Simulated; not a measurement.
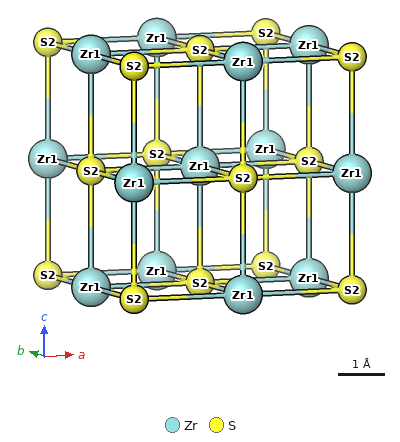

**Figure 1.** The structure as given in the input (ball-and-stick view of the cell 4 times as large as that of the calculation, set on its symmetry axes, seen slightly off an axis; atoms are numbered from 1 in the order of the input).

## Run report: ZrS, single-point calculation

The run: single-point calculation of ZrS (2 atoms in the cell). Method and program: DFT PBEsol, scalar-relativistic, plane waves, PAW, no spin polarisation.

It belongs to a series of runs on one base structure; here: volume 17.332 Å³/atom. Figures and captions count atoms from 1; the log counts them from 0 in places.

### Input
```yaml
crystal:
  lattice:
    - [0.0, 2.5879292114, 2.5879292114]
    - [2.5879292114, 0.0, 2.5879292114]
    - [2.5879292114, 2.5879292114, 0.0]
  atoms:
    - { symbol: Zr, position: [0.5, 0.5, 0.5] }
    - { symbol: S, position: [0.0, 0.0, 0.0] }
basis:
  ecutwfc: 420
  ecutrho_ratio: 4
kpoints:
  mp_grid: { grid: [12, 12, 12] }
hamiltonian:
  xc: pbesol
scf:
  occupations: { method: gaussian, width: 0.05 }
output:
  forces: true
  stress: true
  eigenvalues: true
```

Hardware: 8 threads of AMD EPYC (Zen 5), 32 GiB of memory available, shared host.

Launched with:
```bash
dft run input.yaml --threads 8 --pin off --max-ram 15360MiB --backend cpu --events-out ev --progress --plain --runs-dir out
```

### What the program printed
```
Engine: dft, x86_64-unknown-linux-gnu
Pseudopotentials: kind: paw
Pseudopotential: Zr, paw, valence charge 12, recommended cutoff 420 eV (normal), Zr.paw
Pseudopotential: S, paw, valence charge 6, recommended cutoff 420 eV (normal), S.paw
Functional definition: PBEsol
  exchange = pbesol_x
  correlation = pbesol_c
Crystal: 2 atoms, lattice volume = 34.665 Å³
Basis set: ecut = 420 eV, 645 PW (Γ), exchange–correlation on 50×50×50 points (8 copies of the dense FFT grid, shifted against one another)
Bands: 13, of which v1, the nominal top of the filled ones, is band 9 counted from 1 (8 counted from 0)
Symmetry: 48 space group operations
Space group: Fm-3m (ITA 225), of the structure as read, at distance tolerance 3.3e-5 Å
k-points: 72 of 1728
Non-local potential: Zr, projectors of the file, l = 0: 3, l = 1: 2, l = 2: 2, l = 3: 2
Non-local potential: S, projectors of the file, l = 0: 2, l = 1: 2, l = 2: 2
PAW form: soft (Blöchl's): semilocal exchange-correlation on the pseudo side does not see the compensation charge
PAW frozen core: Zr, regenerated for the run's functional, and the local potential with it (the file was generated under x = pbe(κ = 0.804, μ = 0.2195149727645171), c = pbe(β = 0.06672455060314922))
PAW frozen core: S, regenerated for the run's functional, and the local potential with it (the file was generated under x = pbe(κ = 0.804, μ = 0.2195149727645171), c = pbe(β = 0.06672455060314922))
PAW one-centre angular grid: Zr, 590 points (default); XC on 64 Gauss nodes
PAW one-centre angular grid: S, 110 points (default); XC on 64 Gauss nodes
Initial density: superposition of atomic densities (neutral atoms: chi_scale 0, normalization atom), corrected by the library's trained network
Initial wavefunctions: pseudopotential atomic-orbital guess
Functional: x = pbesol(κ = 0.804, μ = 0.12345679012345678), c = pbesol(β = 0.046)
SCF iter   1: F=—  HF=-5016.606190 eV  |F-HF|=—  |Δ(HF+E_count)|=         —  Δρ=4.22e-3  dr2=7.63e-3  ethr=1.77e-3  ⟨swp⟩=5.2  Hψ=11809  notcnv=0
automatic band count: the SCF goes on with 17 bands, as 13 were too few: the levels above may hold too much charge
preconditioner: auto → Kerker (q_TF=auto, 2.446 Å⁻¹)  [metal: Δε(μ)=0.043 eV  Ē_g=11.708 eV  σ=0.050 eV  W_gap=0.45  n_scr=14 (ndim 8)  ℏωp=19.9 eV  f_vac=0.000  D(μ)=1.44/eV (n_scr^D=14)]
SCF iter   2: F=—  HF=-5016.602839 eV  |F-HF|=—  |Δ(HF+E_count)|=   3.35e-3  Δρ=2.64e-3  dr2=2.81e-3  ethr=4.24e-5  ⟨swp⟩=1.3  Hψ=1859  notcnv=0  defer=58
SCF iter   3: F=—  HF=-5016.602029 eV  |F-HF|=—  |Δ(HF+E_count)|=   8.10e-4  Δρ=4.54e-4  dr2=4.01e-5  ethr=1.56e-5  ⟨swp⟩=2.2  Hψ=1491  notcnv=0  defer=58
SCF iter   4: F=—  HF=-5016.602014 eV  |F-HF|=—  |Δ(HF+E_count)|=   1.42e-5  Δρ=1.89e-4  dr2=8.26e-6  ethr=2.23e-7  ⟨swp⟩=1.9  Hψ=1528  notcnv=0  defer=58
SCF iter   5: F=—  HF=-5016.602014 eV  |F-HF|=—  |Δ(HF+E_count)|=   9.55e-8  Δρ=3.29e-5  dr2=4.01e-7  ethr=4.59e-8  ⟨swp⟩=2.0  Hψ=1683  notcnv=0  defer=58
SCF iter   6: F=-5016.602014 eV  HF=-5016.602014 eV  |F-HF|=2.92e-9  |Δ(HF+E_count)|=   4.49e-8  Δρ=5.42e-6  dr2=1.08e-8  ethr=5.56e-10  ⟨swp⟩=7.4  Hψ=5270  notcnv=0
SCF 1 converged in 6 iterations: F = -5016.602014 eV  dr2 = 1.08e-8
  greatest PAW one-centre occupation: 0.996 electrons in one spin orbital (limit 2), on the Zr atom at site 0 (counted from 0), in its partial waves of l = 0
SCF converged after 6 iterations
Free energy (F): -5016.602014 eV
Harris-Foulkes:  -5016.602014 eV  (|F-HF|=2.92e-9)
Internal energy: -5016.600113 eV  (E = F + TS)
E sigma→0 (E₀):  -5016.601064 eV
Entropy (-TS):   -0.001901 eV (-0.951 meV/atom)
Fermi energy:    15.151424 eV
--- Per-component energies (eV) ---
  E_band       = -61.736536
  E_kinetic    = 446.134735
  E_local      = -675.430195  (includes V_loc(G=0)·N_el)
  E_nonlocal   = 109.522202
  E_hartree    = 213.175461
  E_xc         = -259.526313
  E_vxc        = -281.720365  (∫ρ·V_xc dr)
  E_paw        = -3484.429425  (= ΣΔE_a)
  E_vpaw       = -86.595899  (= ΣTr[D̂ρ^β])
  E_aug_tail   = 0.000026  (compensation charges beyond the density's cutoff)
  E_ewald      = -1366.274272
  E_core_change = 0.227670  (= ΣΔE_core)
  E_smearing   = -0.001901  (= −TS)
  E_closure    = -0.000000  (closes the sum)
  Σ components = -5016.602014   (vs F -5016.602014, Δ=0.00e0)
--- Forces (eV/Å), atoms counted from 1 ---
  atom   1  Zr     0.00000000    -0.00000000    -0.00000000
  atom   2  S     -0.00000000     0.00000000     0.00000000
  max |Σ_I F_I| component: 3.78e-29 eV/Å
--- Stress (GPa, compression-positive) ---
       -0.961423       0.000000       0.000000
       -0.000000      -0.961423      -0.000000
       -0.000000      -0.000000      -0.961423
  P = ⅓ Tr σ = -0.9614 GPa (-9.614 kbar)
--- Band table (eV; the first three rows and the last of 72) ---
  k-point 0: bands = ["-34.5997", "-12.5958", "-12.5958", "-12.5958", "-0.8365", "11.6661", "11.6661", "11.6661", "13.7255", "13.7255", "13.7255", "14.4415", "14.4415", "17.3368", "22.3196", "27.7138", "27.7138"]
  k-point 1: bands = ["-34.5975", "-12.6254", "-12.5983", "-12.5983", "-0.7391", "11.1079", "11.2859", "11.2859", "13.8923", "13.8923", "13.9479", "14.9417", "14.9417", "17.7478", "22.6351", "27.1132", "27.3584"]
  k-point 2: bands = ["-34.5915", "-12.7049", "-12.6049", "-12.6049", "-0.4644", "10.0091", "10.5919", "10.5919", "14.2829", "14.2920", "14.2920", "16.0808", "16.0808", "18.7282", "23.3208", "26.1277", "26.3142"]
  k-point 71: bands = ["-34.5566", "-12.8232", "-12.8232", "-12.7456", "0.4013", "8.9257", "9.1750", "9.1750", "15.2141", "15.2141", "17.0545", "17.7323", "17.7358", "23.2636", "23.5715", "23.5715", "23.8932"]
```

### Results in brief

| quantity | value |
| --- | --- |
| outcome | converged |
| space group (tolerance 0.01 Å) | Fm-3m (225) |
| electrons treated | 18 |
| free energy | −5016.6020 eV |
| Fermi energy | 15.151 eV |
| gap on the k-point mesh | none (metallic) |
| pressure | −0.96 GPa |
| largest force (length of the vector) | under 0.001 eV/Å |
| peak memory | 0.4 GiB |

Run time: the PBEsol single point behind this (2 atoms in its input) took 0.27 s of wall time on 8 threads of AMD EPYC 9R45 (Zen 5). The machine was shared, so the time is rough. The program was a development build.
